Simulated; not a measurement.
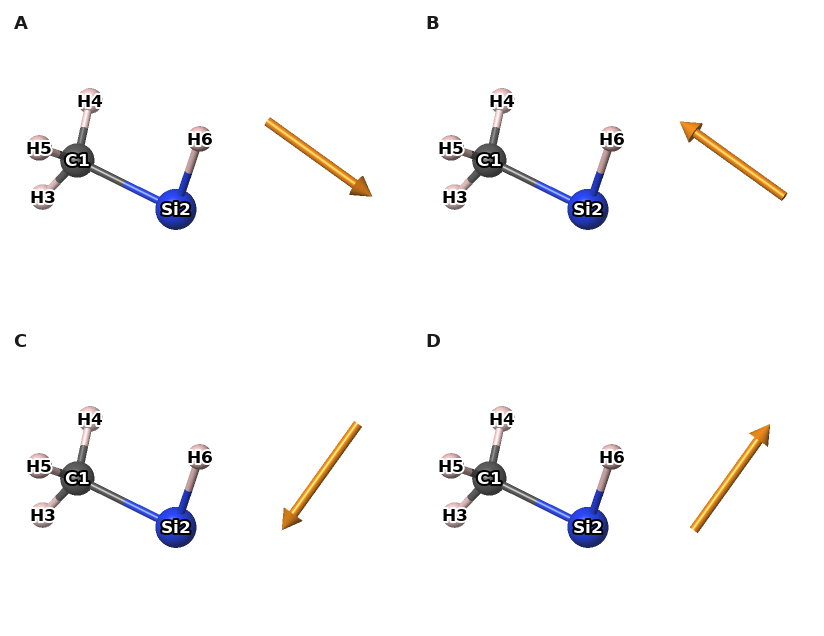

The same molecule four times, each with an arrow. The geometry was computed by an optimisation with PBE0-D4/def2-TZVP. No frequency run is at hand to confirm it as a minimum. Properties computed with RKS PBE0-D4/def2-TZVP.

### Which arrow points along the dipole moment, from the negative to the positive end?

B. The dipole moment is 1.16 D; it points from the side of Si2 to the side of H4, H5 (the outermost atoms at the two ends).

The PBE0-D4/def2-TZVP run behind this (6 atoms in its input) needed 11 s of wall time on 2 threads of Arm Neoverse V1. The host was shared, so the time is rough. The program was a development build.
